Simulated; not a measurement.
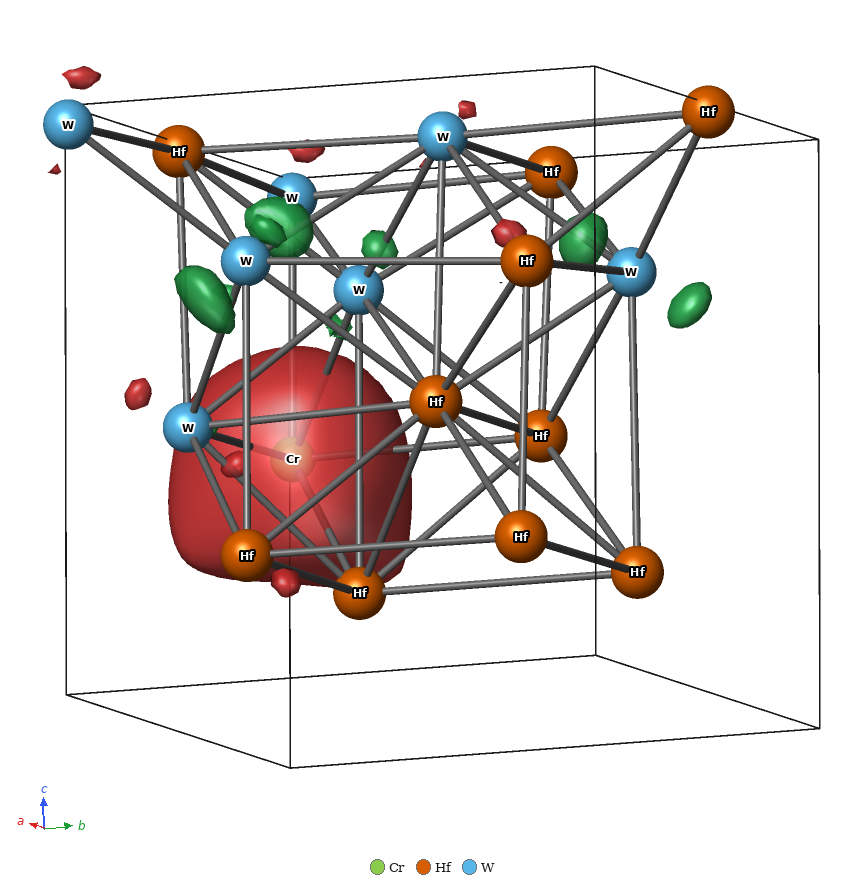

Figure. Hf9CrW6. Isosurfaces of the spin density at +0.015 (green) and −0.015 e/Å³ (red), seen at an oblique angle. Sticks mark near contacts.

Space group P1; a generated structure, not necessarily the stable one; not relaxed (largest force 0.6 eV/Å); spin-polarised.

These are results of DFT PBEsol, scalar-relativistic, plane waves, PAW, not measurements.

The density is the valence pseudo-density of a PAW calculation; it isn't the true density close to the nuclei.

```xyz
16
Lattice="0.0188 -0.0346 6.5444 0.0419 -6.6223 0.0346 6.8080 -0.0419 0.0188" Properties=species:S:1:pos:R:3 pbc="T T T"
Cr    3.5516   -0.0974    0.0929
Hf    6.6690   -3.3475    0.0964
Hf    6.7082   -0.0854    3.3007
Hf    1.7517   -5.0312    1.5902
Hf    3.6236   -3.2168    0.1404
Hf    1.7167   -1.5824    1.6284
Hf    1.7425   -5.0240    4.9289
Hf    3.6267   -3.2475    3.2496
Hf    4.9156   -5.1406    4.9806
Hf    1.7323   -1.6155    4.9526
W     6.5839   -0.0914    0.0403
W     3.5317   -0.1170    3.1632
W     5.2019   -5.0440    1.7348
W     6.6860   -3.3536    3.2470
W     5.2112   -1.6249    1.6946
W     5.1372   -1.6231    4.9474
```

Which atoms carry the moments, and with what signs?

The largest spin moments sit on Cr: −1.5 μB in one cell of 16 atoms: parallel main moments, as they must be, since the calculation's own cell holds one magnetic site. The cell of the calculation (16 atoms) carries 1.6 μB of net spin moment.

Run time: the PBEsol single point behind this (16 atoms in its input) took 11 min on 4 threads of Intel Xeon Platinum 8175M (Skylake/Cascade Lake), with a peak memory of 4.2 GiB. Command: `dft run input.yaml --threads 4 --pin off --max-ram 9216MiB --backend cpu --events-out ev --progress --plain --runs-dir out`. The host was shared with other jobs. The program was a development build.
